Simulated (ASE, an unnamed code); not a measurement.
# Random fcc alloy of Ir and Pd (108 atoms): a short ab initio trajectory, part 2 of 2

How do the atoms of random fcc alloy of Ir and Pd (108 atoms) move, and what local order do they keep?

unnamed code; Kohn-Sham DFT, PBE, PAW (set soft_2), plane waves.

The cell: 40 Pd and 68 Ir. The host structure and its lattice constant were typed by rule, without a check against the phase diagram. No spin–orbit coupling is included.

So far. Step 2 (Dynamics started at 300 K): Over the second half of 110 fs the temperature averages 222 K, rising from about 201 to 251 K (means over the first and last quarter of that half). The conserved energy stays within 0.011 meV/atom, peak to peak. From first frame to last Ir has the largest mean square displacement, 0.014 Å² at the end; the farthest move is 0.23 Å. The mean temperature of 222 K lies well off the 300 K of the input, so the thermostat hasn't yet brought the run to equilibrium.

## (3) Local order late in the run

The g(r) is a mean over the second half; what follows it is taken at the last frame.

Density 18.6 g/cm³, 14.35 Å³ an atom.

Mean of 15 frames. Pair distribution functions g(r), in bins of 0.2 Å:

| r (Å) | total | Ir-Ir | Ir-Pd | Pd-Pd |
| --- | --- | --- | --- | --- |
| 2.40 | 0.01 | 0.03 | 0.00 | 0.00 |
| 2.60 | 3.25 | 4.72 | 2.48 | 1.64 |
| 2.80 | 5.86 | 4.53 | 6.62 | 7.13 |
| 3.00 | 0.09 | 0.05 | 0.11 | 0.13 |
| 3.20 | 0.00 | 0.00 | 0.00 | 0.00 |
| 3.40 | 0.00 | 0.00 | 0.00 | 0.00 |
| 3.60 | 0.07 | 0.05 | 0.08 | 0.07 |
| 3.80 | 1.64 | 1.47 | 1.77 | 1.65 |
| 4.00 | 0.60 | 0.64 | 0.66 | 0.28 |
| 4.20 | 0.01 | 0.02 | 0.00 | 0.00 |
| 4.40 | 0.01 | 0.02 | 0.00 | 0.00 |
| 4.60 | 2.37 | 2.43 | 2.43 | 1.98 |
| 4.80 | 3.64 | 3.42 | 3.75 | 3.89 |
| 5.00 | 0.12 | 0.19 | 0.11 | 0.00 |
| 5.20 | 0.05 | 0.08 | 0.04 | 0.01 |
| 5.40 | 1.62 | 1.53 | 1.63 | 1.77 |
| 5.60 | 0.63 | 0.73 | 0.54 | 0.67 |
| 5.80 | 0.02 | 0.02 | 0.02 | 0.01 |
| 6.00 | 1.87 | 1.90 | 1.79 | 2.06 |
| 6.20 | 1.79 | 1.82 | 1.75 | 1.82 |
| 6.40 | 0.02 | 0.03 | 0.02 | 0.00 |
| 6.60 | 0.61 | 0.63 | 0.59 | 0.64 |
| 6.80 | 0.39 | 0.37 | 0.42 | 0.38 |
| 7.00 | 0.40 | 0.48 | 0.38 | 0.20 |
| 7.20 | 4.12 | 3.94 | 4.20 | 4.33 |
| 7.40 | 0.77 | 0.86 | 0.70 | 0.71 |
| 7.60 | 0.24 | 0.24 | 0.26 | 0.16 |
| 7.80 | 0.33 | 0.29 | 0.35 | 0.33 |

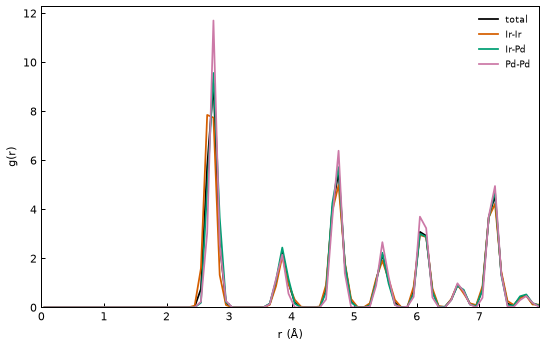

Pair distribution functions.

Bonds by pair of elements; cutoffs follow the first minimum of g(r), held within bounds set by covalent radii, and pairs that aren't listed don't count as bonded:

| pair A-B | cutoff (Å) | bonds | mean length (Å) | spread (Å) | shortest (Å) | B about A | A about B |
| --- | --- | --- | --- | --- | --- | --- | --- |
| Ir-Ir | 3.23 | 255 | 2.70 | 0.072 | 2.53 | 7.5 | 7.5 |
| Ir-Pd | 3.27 | 306 | 2.75 | 0.073 | 2.52 | 4.5 | 7.65 |
| Pd-Pd | 3.27 | 87 | 2.74 | 0.064 | 2.58 | 4.35 | 4.35 |

How many atoms have how many bonded neighbours:

| element | mean | 12 |
| --- | --- | --- |
| Ir | 12 | 68 |
| Pd | 12 | 40 |

First main peaks of g(r), for some of the pairs, lie near 2.70 Å (Ir-Ir), 2.74 Å (Ir-Pd) and 2.74 Å (Pd-Pd). Counting bonds as in the table, all Ir atoms have 12 and all Pd atoms have 12 bonded neighbours.

## (4) Single point at the last frame

The last frame is solved once more, with the analyses that the dynamics left out.

The input, input.yaml:

```yaml
crystal:
  lattice:
    - [11.5737, 0.0, 0.0]
    - [0.0, 11.5737, 0.0]
    - [0.0, 0.0, 11.5737]
  atoms:
    - { symbol: Pd, position: [0.00173, 0.0063, 0.00911] }
    - { symbol: Pd, position: [0.99799, 0.17401, 0.173] }
    - { symbol: Ir, position: [0.17539, 0.99638, 0.17836] }
    - { symbol: Pd, position: [0.17252, 0.16542, 0.99829] }
    - { symbol: Pd, position: [0.9977, 0.99519, 0.3362] }
    - { symbol: Pd, position: [0.00113, 0.17003, 0.50272] }
    - { symbol: Ir, position: [0.1634, 0.9994, 0.49963] }
    - { symbol: Ir, position: [0.17014, 0.16583, 0.3346] }
    - { symbol: Ir, position: [0.00283, 0.99127, 0.66605] }
    - { symbol: Pd, position: [0.99048, 0.16471, 0.83332] }
    - { symbol: Ir, position: [0.16885, 0.99912, 0.82761] }
    - { symbol: Ir, position: [0.16689, 0.16871, 0.66311] }
    - { symbol: Pd, position: [0.99812, 0.33441, 0.9994] }
    - { symbol: Ir, position: [0.00195, 0.50579, 0.17715] }
    - { symbol: Pd, position: [0.16543, 0.32808, 0.16598] }
    - { symbol: Pd, position: [0.15713, 0.49772, 0.99769] }
    - { symbol: Ir, position: [0.00144, 0.33802, 0.33488] }
    - { symbol: Pd, position: [0.99819, 0.50328, 0.49674] }
    - { symbol: Ir, position: [0.1819, 0.32461, 0.49285] }
    - { symbol: Ir, position: [0.1652, 0.50068, 0.32892] }
    - { symbol: Pd, position: [0.99744, 0.33457, 0.66799] }
    - { symbol: Ir, position: [0.99543, 0.49244, 0.83011] }
    - { symbol: Ir, position: [0.16973, 0.33668, 0.82379] }
    - { symbol: Pd, position: [0.16705, 0.49783, 0.65869] }
    - { symbol: Ir, position: [0.00172, 0.66852, 0.9977] }
    - { symbol: Ir, position: [5.0e-05, 0.83567, 0.16904] }
    - { symbol: Ir, position: [0.16466, 0.66506, 0.17313] }
    - { symbol: Pd, position: [0.16403, 0.8301, 0.00185] }
    - { symbol: Pd, position: [0.99231, 0.67364, 0.33614] }
    - { symbol: Ir, position: [0.99611, 0.83598, 0.50104] }
    - { symbol: Ir, position: [0.17576, 0.66565, 0.50047] }
    - { symbol: Ir, position: [0.17335, 0.8274, 0.3314] }
    - { symbol: Pd, position: [0.00028, 0.66551, 0.66203] }
    - { symbol: Ir, position: [0.99708, 0.84061, 0.83493] }
    - { symbol: Pd, position: [0.15932, 0.65918, 0.82481] }
    - { symbol: Ir, position: [0.16331, 0.82918, 0.65914] }
    - { symbol: Ir, position: [0.33091, 0.98753, 0.00306] }
    - { symbol: Ir, position: [0.33159, 0.16, 0.16657] }
    - { symbol: Pd, position: [0.49896, 0.99433, 0.16699] }
    - { symbol: Pd, position: [0.49018, 0.16908, 0.99766] }
    - { symbol: Ir, position: [0.33282, 0.00163, 0.33943] }
    - { symbol: Ir, position: [0.33787, 0.15802, 0.50064] }
    - { symbol: Ir, position: [0.50029, 0.99951, 0.50223] }
    - { symbol: Ir, position: [0.50188, 0.161, 0.34562] }
    - { symbol: Pd, position: [0.33445, 0.99811, 0.66066] }
    - { symbol: Ir, position: [0.32492, 0.16247, 0.82847] }
    - { symbol: Ir, position: [0.49516, 0.01038, 0.83756] }
    - { symbol: Ir, position: [0.49879, 0.16346, 0.67459] }
    - { symbol: Ir, position: [0.32144, 0.32438, 0.99012] }
    - { symbol: Pd, position: [0.33091, 0.49539, 0.16724] }
    - { symbol: Pd, position: [0.49489, 0.33052, 0.16703] }
    - { symbol: Pd, position: [0.49925, 0.49552, 0.00526] }
    - { symbol: Pd, position: [0.34127, 0.32998, 0.33195] }
    - { symbol: Ir, position: [0.33224, 0.49903, 0.49102] }
    - { symbol: Pd, position: [0.50425, 0.32579, 0.49508] }
    - { symbol: Ir, position: [0.50456, 0.50371, 0.33604] }
    - { symbol: Ir, position: [0.33013, 0.33517, 0.65956] }
    - { symbol: Ir, position: [0.33543, 0.49858, 0.82261] }
    - { symbol: Pd, position: [0.49883, 0.33422, 0.83257] }
    - { symbol: Ir, position: [0.50363, 0.50563, 0.66994] }
    - { symbol: Pd, position: [0.33003, 0.66292, 0.00313] }
    - { symbol: Ir, position: [0.33028, 0.83476, 0.16598] }
    - { symbol: Ir, position: [0.50395, 0.67188, 0.16998] }
    - { symbol: Ir, position: [0.4947, 0.8269, 0.00146] }
    - { symbol: Ir, position: [0.33281, 0.67242, 0.33464] }
    - { symbol: Ir, position: [0.32321, 0.83483, 0.50024] }
    - { symbol: Ir, position: [0.49908, 0.66116, 0.49942] }
    - { symbol: Pd, position: [0.49859, 0.83424, 0.33948] }
    - { symbol: Ir, position: [0.33884, 0.65745, 0.6564] }
    - { symbol: Pd, position: [0.33023, 0.82624, 0.83002] }
    - { symbol: Ir, position: [0.494, 0.65672, 0.84101] }
    - { symbol: Pd, position: [0.50316, 0.82923, 0.66621] }
    - { symbol: Pd, position: [0.66049, 0.99771, 0.00077] }
    - { symbol: Pd, position: [0.67125, 0.16731, 0.17043] }
    - { symbol: Pd, position: [0.82929, 0.00067, 0.16848] }
    - { symbol: Ir, position: [0.82779, 0.16935, 0.98926] }
    - { symbol: Pd, position: [0.66864, 0.99714, 0.3376] }
    - { symbol: Ir, position: [0.66791, 0.1672, 0.50487] }
    [... 24 atom lines left out ...]
    - { symbol: Ir, position: [0.82871, 0.66651, 0.49677] }
    - { symbol: Ir, position: [0.83139, 0.83446, 0.33289] }
    - { symbol: Pd, position: [0.66173, 0.66647, 0.66395] }
    - { symbol: Pd, position: [0.66599, 0.83383, 0.83388] }
    - { symbol: Pd, position: [0.83916, 0.67039, 0.835] }
    - { symbol: Ir, position: [0.83603, 0.84539, 0.66132] }
kpoints:
  mp_grid: { grid: [2, 2, 2] }
hamiltonian:
  xc: pbe
scf:
  occupations: { method: fermi_dirac, width: 0.1 }
output:
  forces: true
  stress: true
  populations: true
  dos:
    method: { smearing: { sigma: 0.08 } }
    de: 0.1
    projected: { site_lists: { Ir: [Ir], Pd: [Pd] } }
  eigenvalues: true
  write_density: true
  write_potential: true
  volumetric_format: npy
  elf: true
```

Started as:

```sh
dft run input.yaml --threads 32 --pin off --max-ram 143360MiB --backend cuda --events-out ev --progress --plain --runs-dir out
```

Numbers of over 12 decimals in the logs are rounded to 6 here.

Log:

```text
[...]
GPU FFT provider: cuFFT
GPU libraries: cuBLAS 13.8.1, cuFFT 12.4.0, cuSOLVER 12.3.2
[...]
Crystal: 108 atoms, lattice volume = 1550.303 Å³
Basis set: ecut = 420 eV, 30551 PW (Γ), exchange–correlation on 160×160×160 points (8 copies of the dense FFT grid, shifted against one another)
Bands: 1126, of which v1, the nominal top of the filled ones, is band 938 counted from 1 (937 counted from 0)
Symmetry: 1 space group operations
[...]
k-points: 8
[...]
GPU buffer pool allocated for 512000 grid points (all kernels)
[...]
SCF iter   1: F=—  HF=-1090503.037359 eV  |F-HF|=—  |Δ(HF+E_count)|=         —  Δρ=1.12e-2  dr2=1.28e1  ethr=1.77e-3  ⟨swp⟩=5.0  Hψ=30651  notcnv=0  defer=592
[...]
SCF iter   9: F=-1090502.802620 eV  HF=-1090502.802620 eV  |F-HF|=3.35e-8  |Δ(HF+E_count)|=   5.26e-8  Δρ=7.94e-7  dr2=3.82e-8  ethr=5.33e-12  ⟨swp⟩=14.1  Hψ=70826  notcnv=0
SCF 1 converged in 9 iterations: F = -1090502.802620 eV  dr2 = 3.82e-8
[...]
SCF converged after 9 iterations
Free energy (F): -1090502.802620 eV
[...]
Internal energy: -1090498.558249 eV  (E = F + TS)
E sigma→0 (E₀):  -1090500.680435 eV
Entropy (-TS):   -4.244371 eV (-39.300 meV/atom)
Fermi energy:    23.651524 eV
[...]
--- Forces (eV/Å), atoms counted from 1 ---
[... 108 lines of forces left out ...]
  max |Σ_I F_I| component: 2.23e-5 eV/Å
--- Stress (GPa, compression-positive) ---
       10.239145      -0.262904       0.188782
       -0.262904      10.088239       0.016908
        0.188782       0.016908      10.331135
  P = ⅓ Tr σ = 10.2195 GPa (102.195 kbar)
--- Band table (eV; the first three rows and the last of 8) ---
--- Löwdin populations: 108 sites ---
  site symbol       q [e]
[... 108 lines, one an atom, left out ...]
  spilling = 0.015705 (of n_electrons = 1876.000000)
```

It took 5.9 s on 1 × NVIDIA GB200 with 32 threads of Arm Neoverse V2, shared host; peak memory 5.8 GiB; 39 s of CPU time.

That memory is the host's; the program planned up to 60.3 GiB on the GPU.

Numbers from this run:

```
free energy                             : -1090502.8026 eV
free energy per atom                    : -10097.2482 eV/atom
SCF cycles                              : 9
pressure                                : 10.22 GPa
r.m.s. force component                  : 0.601 eV/Å
longest force                           : 2.262 eV/Å
Fermi energy                            : 23.65 eV
levels partly filled by over 2 per cent : 393
spilling of the projection              : 0.01571
```

Length of the force by element:

| element | coordination | atoms | mean length of the force (eV/Å) | spread | least | most |
| --- | --- | --- | --- | --- | --- | --- |
| Ir | all | 68 | 0.996 | 0.467 | 0.142 | 2.26 |
| Pd | all | 40 | 0.827 | 0.428 | 0.132 | 1.78 |

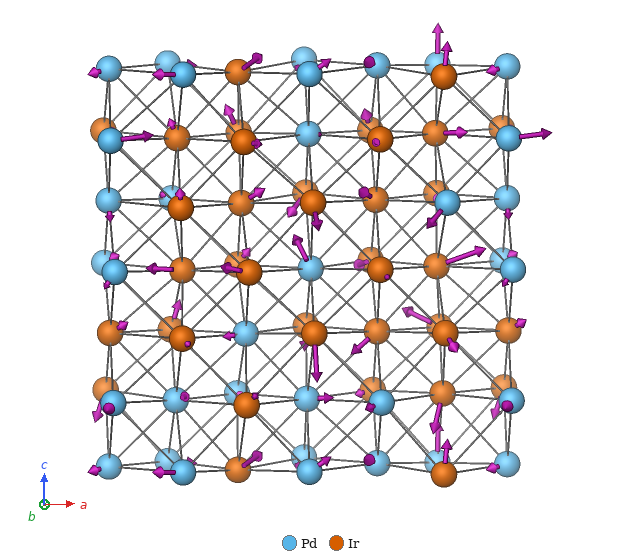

Forces as arrows; the longest in the cell is 2.26 eV/Å. Drawn is a slice 4 Å thick, seen along the normal of the ac plane.

States in the cell by windows of 1 eV, zero at the Fermi level; some projections on atomic orbitals stand beside the total:

| from (eV) | to (eV) | total | Ir d | Pd d | Ir s |
| --- | --- | --- | --- | --- | --- |
| -18 | -11 | 0.0 | 0.0 | 0.0 | 0.0 |
| -11 | -10 | 0.2 | 0.0 | 0.0 | 0.2 |
| -10 | -9 | 5.3 | 0.1 | 0.0 | 5.0 |
| -9 | -8 | 11.8 | 0.9 | 0.3 | 10.1 |
| -8 | -7 | 36.7 | 15.5 | 4.2 | 16.1 |
| -7 | -6 | 109.1 | 68.2 | 21.8 | 16.4 |
| -6 | -5 | 128.5 | 74.4 | 45.1 | 5.0 |
| -5 | -4 | 138.9 | 70.3 | 60.9 | 4.0 |
| -4 | -3 | 192.8 | 96.2 | 84.1 | 6.1 |
| -3 | -2 | 135.4 | 64.9 | 60.3 | 4.5 |
| -2 | -1 | 134.6 | 71.6 | 53.5 | 3.9 |
| -1 | 0 | 119.8 | 74.2 | 37.7 | 3.5 |
| 0 | 1 | 118.1 | 87.3 | 22.3 | 4.0 |
| 1 | 2 | 39.4 | 25.0 | 3.2 | 5.2 |
| 2 | 3 | 32.3 | 9.6 | 2.1 | 8.5 |
| 3 | 4 | 23.8 | 4.8 | 0.8 | 3.8 |
| 4 | 5 | 22.5 | 3.3 | 0.6 | 4.8 |

The curve was stored every 0.100 eV, coarse against its broadening of 0.08 eV, so these counts are rough.

The stored curve holds about 1013 of the 1876 electrons; the rest, give or take the few that broadening carries across the Fermi level, lie in deeper levels below its range.

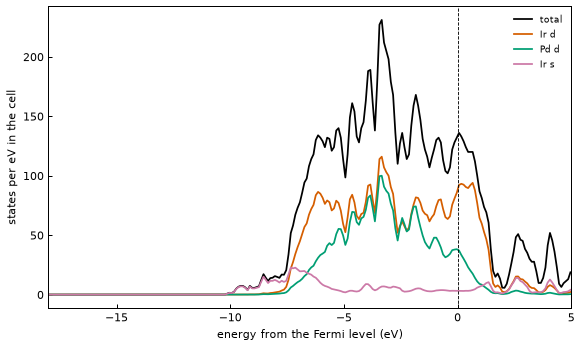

Total and projected density of states, with the broadening of the input.

Not all projections were asked for or kept, so they needn't add up to the total.

The levels nearest the highest filled one (over half full), pooled over k-points and spins:

| level less the highest filled one (eV) | occupation |
| --- | --- |
| -0.0046 | 1.02 |
| -0.0041 | 1.02 |
| -0.0038 | 1.02 |
| -0.001 | 1.01 |
| -7.0e-4 | 1.01 |
| 0 | 1.00 |
| 0.0023 | 0.991 |
| 0.0025 | 0.989 |
| 0.0035 | 0.985 |
| 0.0069 | 0.968 |
| 0.0096 | 0.954 |
| 0.0115 | 0.944 |

Within 0.4 eV of the Fermi level the largest share is Ir d (69 % of the projected weight).

A closer look about Ir91, which bears the longest force: 13 atoms, nearest first, numbered in the order of the input, with positions taken from that point.

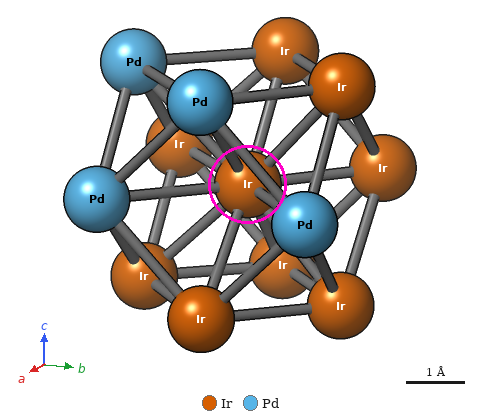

The atoms of the table, within 2.9 Å (arrows a, b, c point along x, y, z); some may hide others; the central atom is ringed.

| atom | x | y | z | distance (Å) | bonds | Fx | Fy | Fz (eV/Å) |
| --- | --- | --- | --- | --- | --- | --- | --- | --- |
| Ir91 | 0.00 | 0.00 | 0.00 | 0.00 | 12 | 1.99 | -0.75 | 0.78 |
| Ir90 | -1.79 | 1.79 | 0.03 | 2.53 | 12 | -0.48 | 1.47 | -0.37 |
| Ir89 | -1.73 | -0.06 | -1.88 | 2.56 | 12 | -0.92 | 0.28 | -0.85 |
| Ir80 | 0.13 | -1.88 | -1.79 | 2.60 | 12 | 0.34 | -0.98 | -0.60 |
| Ir93 | -1.77 | -0.02 | 1.94 | 2.63 | 12 | -0.66 | -0.91 | 0.45 |
| Ir92 | 0.22 | 1.82 | -1.93 | 2.66 | 12 | -1.42 | 1.15 | 0.65 |
| Ir96 | 0.12 | 1.80 | 1.96 | 2.66 | 12 | 0.16 | 0.75 | -0.33 |
| Ir78 | -1.77 | -2.00 | 0.08 | 2.67 | 12 | 0.12 | -0.17 | -0.13 |
| Pd18 | 2.05 | 1.89 | -0.02 | 2.79 | 12 | 0.41 | -0.54 | 0.28 |
| Ir17 | 2.09 | -0.02 | -1.89 | 2.82 | 12 | 0.51 | -0.40 | 0.35 |
| Pd21 | 2.04 | -0.06 | 1.97 | 2.84 | 12 | 0.04 | -0.16 | -0.57 |
| Pd6 | 2.08 | -1.96 | 0.05 | 2.86 | 12 | -0.26 | -0.04 | -0.41 |
| Pd84 | 0.18 | -2.06 | 2.02 | 2.89 | 12 | -0.72 | 0.54 | -0.99 |

The column of bonds counts only the pairs Ir-Ir within 3.23 Å, Ir-Pd within 3.27 Å, Pd-Pd within 3.27 Å; other neighbours, such as metal atoms beside each other in a compound, aren't counted, and periodic images can show an atom twice.

## (5) A run with a doubtful setting

A doubtful change is made on purpose, to see how the program answers.

This step: Kohn-Sham DFT, PBE, PAW (set soft_2), localised support functions (low), truncated density matrix (unnamed code).

input.yaml, the sections that differ from step 4:

```yaml
scf:
  occupations: { method: fermi_dirac, width: 0.1 }
  eigensolver:
    kind:
      support_functions: { accuracy: low, density_matrix: { truncated: {} } }
  max_iter: 75
output:
  forces: true
# crystal, kpoints, hamiltonian: as in step 4
```

Log:

```text
Error: scf.eigensolver.kind.support_functions.density_matrix.truncated without kpoints.mp_grid.grid: [1, 1, 1] (or any other sampling of one point, a kspacing among them) — a truncated density matrix serves the zone centre alone; use one unshifted k-point, or density_matrix: full
```

The job ended after 0.02 s (32 threads; peak memory 0.11 GiB).

The input was rejected at the start.

The program's message: “Error: scf.eigensolver.kind.support_functions.density_matrix.truncated without kpoints.mp_grid.grid: [1, 1, 1] (or any other sampling of one point, a kspacing among them) — a truncated density matrix …”

The change made on purpose: support_functions.density_matrix.truncated = {}. The program stopped for the reason that it gives.

## (6) Outcome

| Property | Result |
| --- | --- |
| mean temperature, second half | 221.5 K |
| temperature swing, second half | 19.88 K |
| slope of the conserved energy against time, by least squares | 0.0525 meV/atom/ps |
| free energy per atom | -10097.2482 eV/atom |
| density | 18.56 g/cm³ |
| pressure | 10.22 GPa |
| r.m.s. force component | 0.601 eV/Å |
| wall time of the 2 DFT runs | 30 s |

What this shows: Over the second half of 110 fs the temperature averages 222 K, rising from about 201 to 251 K (means over the first and last quarter of that half). The conserved energy stays within 0.011 meV/atom, peak to peak. The mean temperature of 222 K lies well off the 300 K of the input, so the thermostat hasn't yet brought the run to equilibrium. The run spans 0.11 ps, too short for its means to be equilibrium values. Counting bonds as in the table, all Ir atoms have 12 and all Pd atoms have 12 bonded neighbours. 393 levels are partly filled, by over 2 % (on the run's k-points), as in a metal.

**Limits.** The dynamics ran on a 1×1×1 mesh and the single point on 2×2×2, so their forces and energies differ by that too. The pressure of 10 GPa is that of one thermal frame at a volume set beforehand, without the kinetic term.

[Logs are printed without paths, hosts, clocks, repeated set-up lines and the standing remarks that a program may print on its own settings, such as how far it seeks lower states.]

[Hosts, paths, dates, database ids (printed as entryN), source tags and the programs' standing remarks are cut or masked in the printed files.]
